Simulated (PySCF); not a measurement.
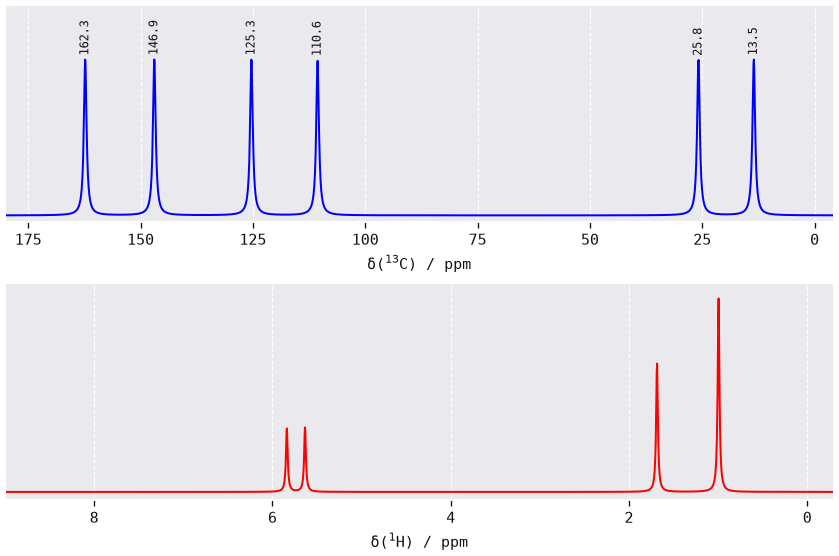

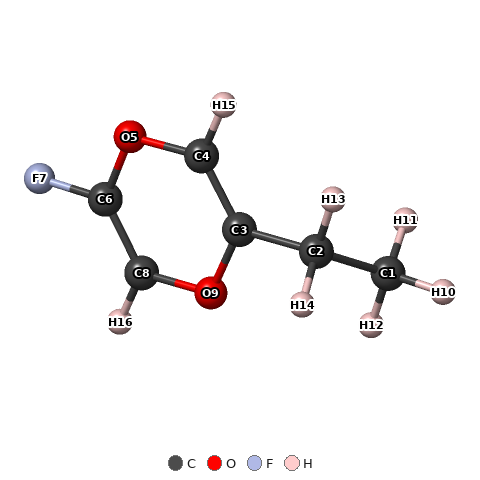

Spectrum and numbered structure of C₆H₇FO₂, SMILES CCC1=COC(F)=CO1. GIAO shifts, PBE0/pcSseg-1 (IEF-PCM chloroform) with PySCF, at a PBE0-D3(BJ)/def2-SVP geometry (no frequency check), against TMS for ¹³C and TMS for ¹H computed at the same level. fully decoupled, line heights follow the number of nuclei, widths are arbitrary (no quadrupolar broadening); values of one conformer, averaged over nuclei that symmetry or rotation about single bonds exchange, these motions taken as fast; other conformers aren't averaged in.

**Which atoms give which ¹³C line?**

```
δ (ppm)  nuclei  atoms
  162.3       1     C6
  146.9       1     C3
  125.3       1     C4
  110.6       1     C8
   25.8       1     C2
   13.5       1     C1
```

**Which ¹H nuclei are the least shielded, and which the most?**

Least shielded: H16 at 5.84 ppm. Most shielded: H10, H11 and H12 at 1.00 ppm.

Timing: the PBE0/pcSseg-1 NMR shielding run behind this (16 atoms in its input) took 20 s of wall time on one thread of Intel Xeon 6975P-C, with a peak memory of 0.99 GiB. The host was shared with other jobs.
